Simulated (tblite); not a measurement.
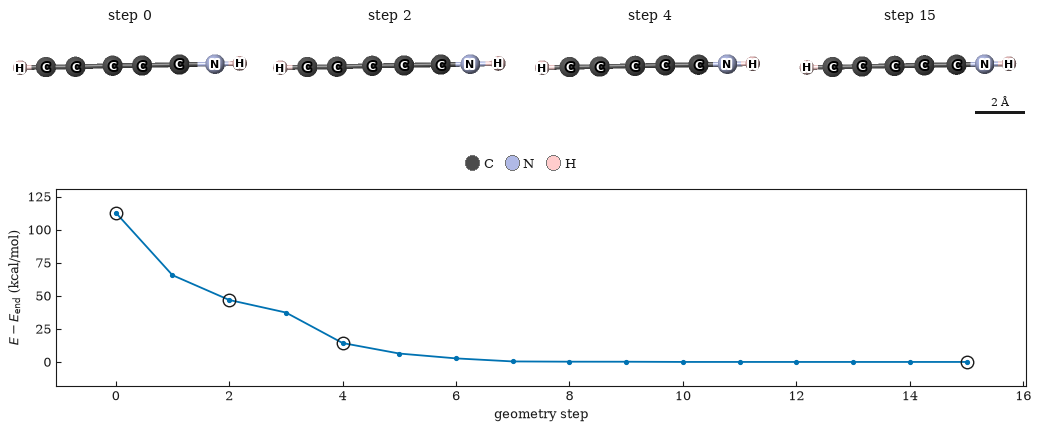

Frames of a relaxation of C$_{5}$H$_{2}$N (charge +1), marked on the history of the run. A ball-and-stick model, seen at a tilt.

The calculation used tblite, GFN2-xTB geometry optimisation, gas phase. 

Question: What happens along the run?

Answer: The largest move after the best rigid fit is that of an H atom, 0.44 Å. By element the largest moves are H 0.44 Å, N 0.43 Å, C 0.27 Å. Among the contacts that change: C–N 1.463 → 1.159 Å, C–C 1.539 → 1.318 Å, C–C 1.527 → 1.334 Å, C–C 1.212 → 1.231 Å. After 15 geometry steps the energy has fallen by 112.9 kcal/mol. From step 0 to 2: the N atom moves most (0.19 Å), energy −66.0 kcal/mol. From step 2 to 4: an H atom moves most (0.23 Å), energy −32.6 kcal/mol. From step 4 to 15: an H atom moves most (0.19 Å), energy −14.3 kcal/mol.

| step | E − E(0), kcal/mol |
| --- | --- |
| 0 | 0.00 |
| 1 | -47.26 |
| 2 | -65.99 |
| 3 | -75.50 |
| 4 | -98.56 |
| 5 | -106.50 |
| 6 | -110.16 |
| 7 | -112.47 |
| 8 | -112.66 |
| 9 | -112.69 |
| 10 | -112.84 |
| 11 | -112.85 |
| 12 | -112.85 |
| 13 | -112.85 |
| 14 | -112.85 |
| 15 | -112.85 |

The GFN2-xTB geometry optimisation behind this (8 atoms in its input) took 0.04 s of wall time on one thread of Arm Neoverse V2, with a peak memory of 0.18 GiB. The host was shared with other jobs.
